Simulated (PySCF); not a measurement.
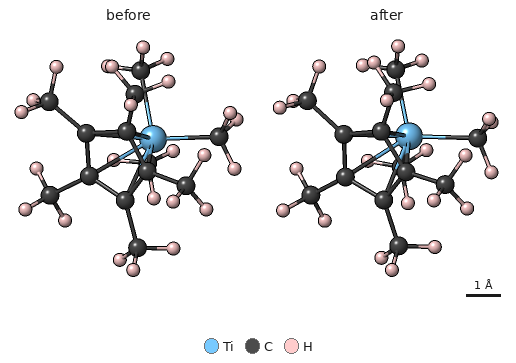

The structure of C$_{13}$H$_{24}$Ti before (left) and after (right) a relaxation, at one scale.

The picture is a ball-and-stick view, seen at a tilt.

The start comes from GFN2-xTB. Its atoms were then displaced at random by about 0.03 Å.

All numbers below come from PBE0-D3(BJ)/def2-SVP geometry optimisation, gas phase in PySCF 2.14.0, density-fitted response routines. 

Summarise the run.

An H atom moves most after the best rigid fit: 0.25 Å. Largest moves by element: H 0.25 Å, C 0.19 Å, Ti 0.10 Å. Among the contacts that change: C–Ti 2.256 → 2.369 Å, C–C 1.524 → 1.422 Å, C–Ti 1.983 → 2.082 Å, C–H 1.008 → 1.103 Å. Among the angles between lasting bonds that change: Ti–C–H 115.7° → 103.6°, Ti–C–H 103.3° → 115.1°, Ti–C–H 114.5° → 103.5°. The energy falls by 176.2 kJ/mol in 16 geometry steps. The run took 15 min on 2 threads of Intel(R) Xeon(R) CPU @ 2.60GHz, with other jobs on the host.
